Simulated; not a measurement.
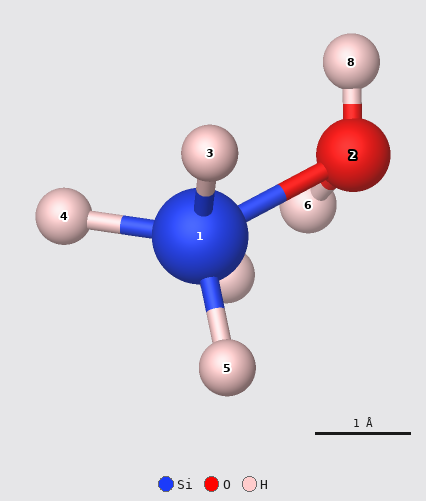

**Figure 1.** The starting structure (ball-and-stick view, seen at a tilt; atoms are numbered from 1 in the order of the input). Bond lengths as drawn: H–O 0.98 to 1.14 Å, H–Si 1.49 to 1.51 Å and O–Si 1.93 Å.

## Molecular dynamics, with input and output: SiH₆O (part 1 of 5)

- system: SiH₆O
- method: RKS PBE-D4/def2-TZVP

It belongs to a series of runs on one base structure; here: dynamics from the highest image of the converged band. Figures and captions count atoms from 1; the log counts them from 0 in places.

Log:
```
Engine: dft, x86_64-unknown-linux-gnu
Functional definition: PBE
  parameter kappa = 0.804
  parameter beta = 0.06672455060314922
  exchange = pbe_x(kappa = kappa, mu = beta*pi^2/3)
  correlation = pbe_c(beta = beta)
667 factors; their error is unknown
mean field evaluation 1: about -10010.1884 eV, gradient 5.3e1 eV
mean field evaluation 2: about -9988.8570 eV, gradient 1.2e2 eV
mean field evaluation 4: about -10015.0181 eV, gradient 4.4e0 eV
mean field evaluation 8: about -10015.0854 eV, gradient 4.9e-2 eV
mean field evaluation 16: about -10015.0736 eV, gradient 1.1e-5 eV
mean field -10015.07361980 eV, -368.0471670670 hartree, gradient 1.1e-5 eV, S^2 0.000000; 0 other end points of the search recorded, 0 dependent functions left out
the calculation of the forces begins
reference -10015.07365625 eV, -368.0471684063 hartree; 14, 14 occupied and 90, 90 virtual orbitals, 667 factors
md step     0: t =     0.00 fs  T =   300.0 K  F+E_penalty+E_count = -10015.17018605 eV  E_kin = 0.232668 eV  conserved = -10014.93751805 eV  (25 SCF iters)
these checks for a lower state are left out or cut short: starts, cluster_reference, orbital_swaps, neighbouring_geometries, increment
667 factors; their error is unknown
mean field -10015.06752607 eV, -368.0469431266 hartree, gradient 2.0e-5 eV, S^2 0.000000; 0 other end points of the search recorded, 0 dependent functions left out
the calculation of the forces begins
reference -10015.06756253 eV, -368.0469444663 hartree; 14, 14 occupied and 90, 90 virtual orbitals, 667 factors
md step     1: t =     0.50 fs  T =   292.5 K  F+E_penalty+E_count = -10015.16430654 eV  E_kin = 0.226884 eV  conserved = -10014.93742238 eV  (28 SCF iters)
[... from here on the SCF iterations and repeated set-up lines of each step are left out, up to the last step ...]
md step     2: t =     1.00 fs  T =   272.4 K  F+E_penalty+E_count = -10015.14846484 eV  E_kin = 0.211263 eV  conserved = -10014.93720186 eV  (28 SCF iters)
md step     3: t =     1.50 fs  T =   243.9 K  F+E_penalty+E_count = -10015.12607281 eV  E_kin = 0.189153 eV  conserved = -10014.93692010 eV  (28 SCF iters)
md step     4: t =     2.00 fs  T =   212.6 K  F+E_penalty+E_count = -10015.10154067 eV  E_kin = 0.164897 eV  conserved = -10014.93664327 eV  (29 SCF iters)
md step     5: t =     2.50 fs  T =   184.1 K  F+E_penalty+E_count = -10015.07922234 eV  E_kin = 0.142796 eV  conserved = -10014.93642650 eV  (28 SCF iters)
md step     6: t =     3.00 fs  T =   162.8 K  F+E_penalty+E_count = -10015.06253452 eV  E_kin = 0.126230 eV  conserved = -10014.93630456 eV  (28 SCF iters)
md step     7: t =     3.50 fs  T =   151.0 K  F+E_penalty+E_count = -10015.05340674 eV  E_kin = 0.117122 eV  conserved = -10014.93628471 eV  (28 SCF iters)
md step     8: t =     4.00 fs  T =   149.4 K  F+E_penalty+E_count = -10015.05217605 eV  E_kin = 0.115833 eV  conserved = -10014.93634305 eV  (28 SCF iters)
md step     9: t =     4.50 fs  T =   156.7 K  F+E_penalty+E_count = -10015.05797444 eV  E_kin = 0.121546 eV  conserved = -10014.93642894 eV  (28 SCF iters)
md step    10: t =     5.00 fs  T =   171.5 K  F+E_penalty+E_count = -10015.06951811 eV  E_kin = 0.133034 eV  conserved = -10014.93648377 eV  (29 SCF iters)
md step    11: t =     5.50 fs  T =   192.8 K  F+E_penalty+E_count = -10015.08600053 eV  E_kin = 0.149530 eV  conserved = -10014.93647083 eV  (28 SCF iters)
md step    12: t =     6.00 fs  T =   220.8 K  F+E_penalty+E_count = -10015.10763308 eV  E_kin = 0.171230 eV  conserved = -10014.93640275 eV  (29 SCF iters)
md step    13: t =     6.50 fs  T =   256.7 K  F+E_penalty+E_count = -10015.13544153 eV  E_kin = 0.199098 eV  conserved = -10014.93634383 eV  (28 SCF iters)
md step    14: t =     7.00 fs  T =   301.6 K  F+E_penalty+E_count = -10015.17031635 eV  E_kin = 0.233940 eV  conserved = -10014.93637614 eV  (28 SCF iters)
md step    15: t =     7.50 fs  T =   355.0 K  F+E_penalty+E_count = -10015.21183978 eV  E_kin = 0.275294 eV  conserved = -10014.93654623 eV  (28 SCF iters)
md step    16: t =     8.00 fs  T =   413.7 K  F+E_penalty+E_count = -10015.25769366 eV  E_kin = 0.320881 eV  conserved = -10014.93681248 eV  (28 SCF iters, 3 dispersion substeps)
md step    17: t =     8.50 fs  T =   473.6 K  F+E_penalty+E_count = -10015.30443457 eV  E_kin = 0.367281 eV  conserved = -10014.93715378 eV  (26 SCF iters, 3 dispersion substeps)
md step    18: t =     9.00 fs  T =   529.7 K  F+E_penalty+E_count = -10015.34839333 eV  E_kin = 0.410816 eV  conserved = -10014.93757755 eV  (27 SCF iters, 3 dispersion substeps)
md step    19: t =     9.50 fs  T =   575.9 K  F+E_penalty+E_count = -10015.38466424 eV  E_kin = 0.446633 eV  conserved = -10014.93803136 eV  (27 SCF iters, 3 dispersion substeps)
md step    20: t =    10.00 fs  T =   606.2 K  F+E_penalty+E_count = -10015.40842631 eV  E_kin = 0.470139 eV  conserved = -10014.93828743 eV  (27 SCF iters, 3 dispersion substeps)
md step    21: t =    10.50 fs  T =   620.7 K  F+E_penalty+E_count = -10015.41928630 eV  E_kin = 0.481380 eV  conserved = -10014.93790620 eV  (27 SCF iters, 3 dispersion substeps)
md step    22: t =    11.00 fs  T =   632.6 K  F+E_penalty+E_count = -10015.42721797 eV  E_kin = 0.490649 eV  conserved = -10014.93656862 eV  (27 SCF iters, 3 dispersion substeps)
md step    23: t =    11.50 fs  T =   671.2 K  F+E_penalty+E_count = -10015.45546601 eV  E_kin = 0.520557 eV  conserved = -10014.93490914 eV  (28 SCF iters, 3 dispersion substeps)
md step    24: t =    12.00 fs  T =   767.3 K  F+E_penalty+E_count = -10015.52963756 eV  E_kin = 0.595091 eV  conserved = -10014.93454704 eV  (29 SCF iters, 3 dispersion substeps)
md step    25: t =    12.50 fs  T =   926.5 K  F+E_penalty+E_count = -10015.65472845 eV  E_kin = 0.718542 eV  conserved = -10014.93618674 eV  (29 SCF iters, 3 dispersion substeps)
md step    26: t =    13.00 fs  T =  1118.5 K  F+E_penalty+E_count = -10015.80596903 eV  E_kin = 0.867494 eV  conserved = -10014.93847478 eV  (28 SCF iters, 3 dispersion substeps)
md step    27: t =    13.50 fs  T =  1299.9 K  F+E_penalty+E_count = -10015.94789401 eV  E_kin = 1.008128 eV  conserved = -10014.93976625 eV  (27 SCF iters, 3 dispersion substeps)
md step    28: t =    14.00 fs  T =  1442.8 K  F+E_penalty+E_count = -10016.05866623 eV  E_kin = 1.118966 eV  conserved = -10014.93970013 eV  (28 SCF iters, 3 dispersion substeps)
md step    29: t =    14.50 fs  T =  1545.3 K  F+E_penalty+E_count = -10016.13731819 eV  E_kin = 1.198502 eV  conserved = -10014.93881617 eV  (28 SCF iters, 3 dispersion substeps)
md step    30: t =    15.00 fs  T =  1623.5 K  F+E_penalty+E_count = -10016.19695930 eV  E_kin = 1.259125 eV  conserved = -10014.93783448 eV  (27 SCF iters, 3 dispersion substeps)
md step    31: t =    15.50 fs  T =  1695.3 K  F+E_penalty+E_count = -10016.25196928 eV  E_kin = 1.314827 eV  conserved = -10014.93714229 eV  (28 SCF iters, 3 dispersion substeps)
md step    32: t =    16.00 fs  T =  1772.2 K  F+E_penalty+E_count = -10016.31107945 eV  E_kin = 1.374434 eV  conserved = -10014.93664566 eV  (28 SCF iters, 3 dispersion substeps)
md step    33: t =    16.50 fs  T =  1862.7 K  F+E_penalty+E_count = -10016.38119008 eV  E_kin = 1.444637 eV  conserved = -10014.93655349 eV  (28 SCF iters, 3 dispersion substeps)
md step    34: t =    17.00 fs  T =  1968.9 K  F+E_penalty+E_count = -10016.46388517 eV  E_kin = 1.526992 eV  conserved = -10014.93689270 eV  (29 SCF iters, 3 dispersion substeps)
md step    35: t =    17.50 fs  T =  2085.8 K  F+E_penalty+E_count = -10016.55525673 eV  E_kin = 1.617679 eV  conserved = -10014.93757738 eV  (28 SCF iters, 3 dispersion substeps)
md step    36: t =    18.00 fs  T =  2202.5 K  F+E_penalty+E_count = -10016.64701798 eV  E_kin = 1.708172 eV  conserved = -10014.93884643 eV  (25 SCF iters, 3 dispersion substeps)
md step    37: t =    18.50 fs  T =  2295.0 K  F+E_penalty+E_count = -10016.72021219 eV  E_kin = 1.779883 eV  conserved = -10014.94032922 eV  (28 SCF iters, 3 dispersion substeps)
md step    38: t =    19.00 fs  T =  2337.7 K  F+E_penalty+E_count = -10016.75388676 eV  E_kin = 1.813039 eV  conserved = -10014.94084782 eV  (28 SCF iters, 3 dispersion substeps)
md step    39: t =    19.50 fs  T =  2328.4 K  F+E_penalty+E_count = -10016.74485733 eV  E_kin = 1.805809 eV  conserved = -10014.93904876 eV  (28 SCF iters, 3 dispersion substeps)
md step    40: t =    20.00 fs  T =  2306.8 K  F+E_penalty+E_count = -10016.72466281 eV  E_kin = 1.789043 eV  conserved = -10014.93561975 eV  (28 SCF iters, 3 dispersion substeps)
md step    41: t =    20.50 fs  T =  2334.5 K  F+E_penalty+E_count = -10016.74494959 eV  E_kin = 1.810563 eV  conserved = -10014.93438673 eV  (28 SCF iters, 3 dispersion substeps)
md step    42: t =    21.00 fs  T =  2431.8 K  F+E_penalty+E_count = -10016.82322407 eV  E_kin = 1.886044 eV  conserved = -10014.93717980 eV  (28 SCF iters, 3 dispersion substeps)
md step    43: t =    21.50 fs  T =  2550.5 K  F+E_penalty+E_count = -10016.91869016 eV  E_kin = 1.978086 eV  conserved = -10014.94060418 eV  (28 SCF iters, 3 dispersion substeps)
md step    44: t =    22.00 fs  T =  2625.8 K  F+E_penalty+E_count = -10016.97810455 eV  E_kin = 2.036492 eV  conserved = -10014.94161291 eV  (28 SCF iters, 3 dispersion substeps)
md step    45: t =    22.50 fs  T =  2631.5 K  F+E_penalty+E_count = -10016.98141940 eV  E_kin = 2.040899 eV  conserved = -10014.94052050 eV  (29 SCF iters, 3 dispersion substeps)
md step    46: t =    23.00 fs  T =  2582.7 K  F+E_penalty+E_count = -10016.94181306 eV  E_kin = 2.003026 eV  conserved = -10014.93878680 eV  (28 SCF iters, 3 dispersion substeps)
md step    47: t =    23.50 fs  T =  2511.3 K  F+E_penalty+E_count = -10016.88507913 eV  E_kin = 1.947687 eV  conserved = -10014.93739256 eV  (28 SCF iters, 3 dispersion substeps)
md step    48: t =    24.00 fs  T =  2444.2 K  F+E_penalty+E_count = -10016.83217917 eV  E_kin = 1.895622 eV  conserved = -10014.93655689 eV  (28 SCF iters, 3 dispersion substeps)
md step    49: t =    24.50 fs  T =  2396.6 K  F+E_penalty+E_count = -10016.79492628 eV  E_kin = 1.858694 eV  conserved = -10014.93623266 eV  (27 SCF iters, 3 dispersion substeps)
md step    50: t =    25.00 fs  T =  2374.7 K  F+E_penalty+E_count = -10016.77818746 eV  E_kin = 1.841700 eV  conserved = -10014.93648756 eV  (28 SCF iters, 3 dispersion substeps)
md step    51: t =    25.50 fs  T =  2374.6 K  F+E_penalty+E_count = -10016.77901572 eV  E_kin = 1.841672 eV  conserved = -10014.93734406 eV  (28 SCF iters, 3 dispersion substeps)
md step    52: t =    26.00 fs  T =  2380.8 K  F+E_penalty+E_count = -10016.78527936 eV  E_kin = 1.846424 eV  conserved = -10014.93885524 eV  (28 SCF iters, 3 dispersion substeps)
md step    53: t =    26.50 fs  T =  2364.3 K  F+E_penalty+E_count = -10016.77412427 eV  E_kin = 1.833685 eV  conserved = -10014.94043879 eV  (28 SCF iters, 3 dispersion substeps)
md step    54: t =    27.00 fs  T =  2298.3 K  F+E_penalty+E_count = -10016.72329299 eV  E_kin = 1.782506 eV  conserved = -10014.94078742 eV  (25 SCF iters, 3 dispersion substeps)
md step    55: t =    27.50 fs  T =  2183.6 K  F+E_penalty+E_count = -10016.63211278 eV  E_kin = 1.693547 eV  conserved = -10014.93856578 eV  (28 SCF iters, 3 dispersion substeps)
md step    56: t =    28.00 fs  T =  2067.3 K  F+E_penalty+E_count = -10016.53815689 eV  E_kin = 1.603345 eV  conserved = -10014.93481152 eV  (28 SCF iters, 3 dispersion substeps)
md step    57: t =    28.50 fs  T =  2016.6 K  F+E_penalty+E_count = -10016.49765947 eV  E_kin = 1.564006 eV  conserved = -10014.93365348 eV  (28 SCF iters, 3 dispersion substeps)
md step    58: t =    29.00 fs  T =  2051.2 K  F+E_penalty+E_count = -10016.52738784 eV  E_kin = 1.590814 eV  conserved = -10014.93657370 eV  (28 SCF iters, 3 dispersion substeps)
md step    59: t =    29.50 fs  T =  2121.1 K  F+E_penalty+E_count = -10016.58491420 eV  E_kin = 1.645070 eV  conserved = -10014.93984435 eV  (28 SCF iters, 3 dispersion substeps)
md step    60: t =    30.00 fs  T =  2164.0 K  F+E_penalty+E_count = -10016.61896824 eV  E_kin = 1.678323 eV  conserved = -10014.94064532 eV  (28 SCF iters, 3 dispersion substeps)
md step    61: t =    30.50 fs  T =  2157.0 K  F+E_penalty+E_count = -10016.61239312 eV  E_kin = 1.672863 eV  conserved = -10014.93952994 eV  (28 SCF iters, 3 dispersion substeps)
md step    62: t =    31.00 fs  T =  2115.4 K  F+E_penalty+E_count = -10016.57860200 eV  E_kin = 1.640655 eV  conserved = -10014.93794651 eV  (28 SCF iters, 3 dispersion substeps)
md step    63: t =    31.50 fs  T =  2068.3 K  F+E_penalty+E_count = -10016.54079845 eV  E_kin = 1.604068 eV  conserved = -10014.93673037 eV  (28 SCF iters, 3 dispersion substeps)
md step    64: t =    32.00 fs  T =  2038.8 K  F+E_penalty+E_count = -10016.51721506 eV  E_kin = 1.581212 eV  conserved = -10014.93600298 eV  (28 SCF iters, 3 dispersion substeps)
md step    65: t =    32.50 fs  T =  2040.7 K  F+E_penalty+E_count = -10016.51845023 eV  E_kin = 1.582722 eV  conserved = -10014.93572783 eV  (28 SCF iters, 3 dispersion substeps)
md step    66: t =    33.00 fs  T =  2079.3 K  F+E_penalty+E_count = -10016.54865174 eV  E_kin = 1.612643 eV  conserved = -10014.93600917 eV  (28 SCF iters, 3 dispersion substeps)
md step    67: t =    33.50 fs  T =  2149.2 K  F+E_penalty+E_count = -10016.60387561 eV  E_kin = 1.666870 eV  conserved = -10014.93700605 eV  (28 SCF iters, 3 dispersion substeps)
md step    68: t =    34.00 fs  T =  2231.0 K  F+E_penalty+E_count = -10016.66897700 eV  E_kin = 1.730248 eV  conserved = -10014.93872943 eV  (29 SCF iters, 3 dispersion substeps)
md step    69: t =    34.50 fs  T =  2291.9 K  F+E_penalty+E_count = -10016.71794793 eV  E_kin = 1.777494 eV  conserved = -10014.94045433 eV  (29 SCF iters, 3 dispersion substeps)
md step    70: t =    35.00 fs  T =  2303.6 K  F+E_penalty+E_count = -10016.72723251 eV  E_kin = 1.786566 eV  conserved = -10014.94066686 eV  (29 SCF iters, 3 dispersion substeps)
md step    71: t =    35.50 fs  T =  2269.7 K  F+E_penalty+E_count = -10016.69849096 eV  E_kin = 1.760301 eV  conserved = -10014.93819023 eV  (28 SCF iters, 3 dispersion substeps)
md step    72: t =    36.00 fs  T =  2239.9 K  F+E_penalty+E_count = -10016.67204949 eV  E_kin = 1.737175 eV  conserved = -10014.93487490 eV  (25 SCF iters, 3 dispersion substeps)
md step    73: t =    36.50 fs  T =  2271.5 K  F+E_penalty+E_count = -10016.69657913 eV  E_kin = 1.761702 eV  conserved = -10014.93487666 eV  (28 SCF iters, 3 dispersion substeps)
md step    74: t =    37.00 fs  T =  2364.4 K  F+E_penalty+E_count = -10016.77200572 eV  E_kin = 1.833769 eV  conserved = -10014.93823632 eV  (29 SCF iters, 3 dispersion substeps)
md step    75: t =    37.50 fs  T =  2460.2 K  F+E_penalty+E_count = -10016.84887142 eV  E_kin = 1.908013 eV  conserved = -10014.94085863 eV  (28 SCF iters, 3 dispersion substeps)
md step    76: t =    38.00 fs  T =  2506.1 K  F+E_penalty+E_count = -10016.88449001 eV  E_kin = 1.943599 eV  conserved = -10014.94089067 eV  (29 SCF iters, 3 dispersion substeps)
md step    77: t =    38.50 fs  T =  2493.5 K  F+E_penalty+E_count = -10016.87329283 eV  E_kin = 1.933862 eV  conserved = -10014.93943067 eV  (29 SCF iters, 3 dispersion substeps)
md step    78: t =    39.00 fs  T =  2445.5 K  F+E_penalty+E_count = -10016.83449265 eV  E_kin = 1.896620 eV  conserved = -10014.93787225 eV  (29 SCF iters, 3 dispersion substeps)
md step    79: t =    39.50 fs  T =  2391.0 K  F+E_penalty+E_count = -10016.79119458 eV  E_kin = 1.854347 eV  conserved = -10014.93684714 eV  (28 SCF iters, 3 dispersion substeps)
md step    80: t =    40.00 fs  T =  2350.0 K  F+E_penalty+E_count = -10016.75898147 eV  E_kin = 1.822601 eV  conserved = -10014.93638001 eV  (28 SCF iters, 3 dispersion substeps)
md step    81: t =    40.50 fs  T =  2331.9 K  F+E_penalty+E_count = -10016.74494337 eV  E_kin = 1.808553 eV  conserved = -10014.93639042 eV  (28 SCF iters, 3 dispersion substeps)
md step    82: t =    41.00 fs  T =  2336.6 K  F+E_penalty+E_count = -10016.74902093 eV  E_kin = 1.812144 eV  conserved = -10014.93687655 eV  (28 SCF iters, 3 dispersion substeps)
md step    83: t =    41.50 fs  T =  2354.3 K  F+E_penalty+E_count = -10016.76386110 eV  E_kin = 1.825934 eV  conserved = -10014.93792754 eV  (29 SCF iters, 3 dispersion substeps)
md step    84: t =    42.00 fs  T =  2364.7 K  F+E_penalty+E_count = -10016.77337818 eV  E_kin = 1.833975 eV  conserved = -10014.93940343 eV  (28 SCF iters, 3 dispersion substeps)
md step    85: t =    42.50 fs  T =  2341.2 K  F+E_penalty+E_count = -10016.75623563 eV  E_kin = 1.815774 eV  conserved = -10014.94046202 eV  (27 SCF iters, 3 dispersion substeps)
md step    86: t =    43.00 fs  T =  2270.1 K  F+E_penalty+E_count = -10016.70019459 eV  E_kin = 1.760585 eV  conserved = -10014.93960917 eV  (27 SCF iters, 3 dispersion substeps)
md step    87: t =    43.50 fs  T =  2174.7 K  F+E_penalty+E_count = -10016.62307583 eV  E_kin = 1.686647 eV  conserved = -10014.93642833 eV  (28 SCF iters, 3 dispersion substeps)
md step    88: t =    44.00 fs  T =  2114.9 K  F+E_penalty+E_count = -10016.57422449 eV  E_kin = 1.640250 eV  conserved = -10014.93397434 eV  (28 SCF iters, 3 dispersion substeps)
md step    89: t =    44.50 fs  T =  2131.8 K  F+E_penalty+E_count = -10016.58899337 eV  E_kin = 1.653377 eV  conserved = -10014.93561619 eV  (28 SCF iters, 3 dispersion substeps)
md step    90: t =    45.00 fs  T =  2197.6 K  F+E_penalty+E_count = -10016.64364868 eV  E_kin = 1.704358 eV  conserved = -10014.93929069 eV  (25 SCF iters, 3 dispersion substeps)
md step    91: t =    45.50 fs  T =  2245.8 K  F+E_penalty+E_count = -10016.68283757 eV  E_kin = 1.741789 eV  conserved = -10014.94104907 eV  (28 SCF iters, 3 dispersion substeps)
md step    92: t =    46.00 fs  T =  2237.6 K  F+E_penalty+E_count = -10016.67571753 eV  E_kin = 1.735414 eV  conserved = -10014.94030324 eV  (28 SCF iters, 3 dispersion substeps)
md step    93: t =    46.50 fs  T =  2179.8 K  F+E_penalty+E_count = -10016.62907872 eV  E_kin = 1.690548 eV  conserved = -10014.93853094 eV  (28 SCF iters, 3 dispersion substeps)
md step    94: t =    47.00 fs  T =  2103.0 K  F+E_penalty+E_count = -10016.56794717 eV  E_kin = 1.631015 eV  conserved = -10014.93693257 eV  (28 SCF iters, 3 dispersion substeps)
md step    95: t =    47.50 fs  T =  2038.0 K  F+E_penalty+E_count = -10016.51657249 eV  E_kin = 1.580619 eV  conserved = -10014.93595375 eV  (29 SCF iters, 3 dispersion substeps)
md step    96: t =    48.00 fs  T =  2004.3 K  F+E_penalty+E_count = -10016.49004235 eV  E_kin = 1.554432 eV  conserved = -10014.93561067 eV  (28 SCF iters, 3 dispersion substeps)
md step    97: t =    48.50 fs  T =  2008.5 K  F+E_penalty+E_count = -10016.49361089 eV  E_kin = 1.557739 eV  conserved = -10014.93587214 eV  (28 SCF iters, 3 dispersion substeps)
md step    98: t =    49.00 fs  T =  2045.5 K  F+E_penalty+E_count = -10016.52317292 eV  E_kin = 1.586437 eV  conserved = -10014.93673578 eV  (29 SCF iters, 3 dispersion substeps)
md step    99: t =    49.50 fs  T =  2098.0 K  F+E_penalty+E_count = -10016.56526501 eV  E_kin = 1.627102 eV  conserved = -10014.93816341 eV  (28 SCF iters, 3 dispersion substeps)
md step   100: t =    50.00 fs  T =  2138.4 K  F+E_penalty+E_count = -10016.59818329 eV  E_kin = 1.658474 eV  conserved = -10014.93970894 eV  (26 SCF iters, 3 dispersion substeps)
md step   101: t =    50.50 fs  T =  2140.7 K  F+E_penalty+E_count = -10016.60045072 eV  E_kin = 1.660240 eV  conserved = -10014.94021037 eV  (27 SCF iters, 3 dispersion substeps)
md step   102: t =    51.00 fs  T =  2102.6 K  F+E_penalty+E_count = -10016.56904481 eV  E_kin = 1.630720 eV  conserved = -10014.93832506 eV  (27 SCF iters, 3 dispersion substeps)
md step   103: t =    51.50 fs  T =  2065.0 K  F+E_penalty+E_count = -10016.53647448 eV  E_kin = 1.601552 eV  conserved = -10014.93492222 eV  (27 SCF iters, 3 dispersion substeps)
md step   104: t =    52.00 fs  T =  2088.4 K  F+E_penalty+E_count = -10016.55369422 eV  E_kin = 1.619688 eV  conserved = -10014.93400631 eV  (28 SCF iters, 3 dispersion substeps)
md step   105: t =    52.50 fs  T =  2187.6 K  F+E_penalty+E_count = -10016.63372694 eV  E_kin = 1.696607 eV  conserved = -10014.93712019 eV  (27 SCF iters, 3 dispersion substeps)
md step   106: t =    53.00 fs  T =  2309.1 K  F+E_penalty+E_count = -10016.73138526 eV  E_kin = 1.790868 eV  conserved = -10014.94051698 eV  (28 SCF iters, 3 dispersion substeps)
md step   107: t =    53.50 fs  T =  2388.8 K  F+E_penalty+E_count = -10016.79389609 eV  E_kin = 1.852626 eV  conserved = -10014.94127040 eV  (28 SCF iters, 3 dispersion substeps)
md step   108: t =    54.00 fs  T =  2405.0 K  F+E_penalty+E_count = -10016.80515701 eV  E_kin = 1.865200 eV  conserved = -10014.93995716 eV  (27 SCF iters, 3 dispersion substeps)
md step   109: t =    54.50 fs  T =  2377.1 K  F+E_penalty+E_count = -10016.78176097 eV  E_kin = 1.843616 eV  conserved = -10014.93814494 eV  (24 SCF iters, 3 dispersion substeps)
md step   110: t =    55.00 fs  T =  2338.7 K  F+E_penalty+E_count = -10016.75059023 eV  E_kin = 1.813832 eV  conserved = -10014.93675829 eV  (27 SCF iters, 3 dispersion substeps)
```

The PBE-D4/def2-TZVP dynamics run behind this (8 atoms in its input) took 3.3 min (wall time) on 2 threads of Intel Xeon 6975P-C (Granite Rapids), with a peak memory of 0.16 GiB. Launch command: `dft run input.yaml --threads 2 --pin off --max-ram 3072MiB --backend cpu --events-out ev --progress --plain --runs-dir out`. The host was shared, and the program was a development build.
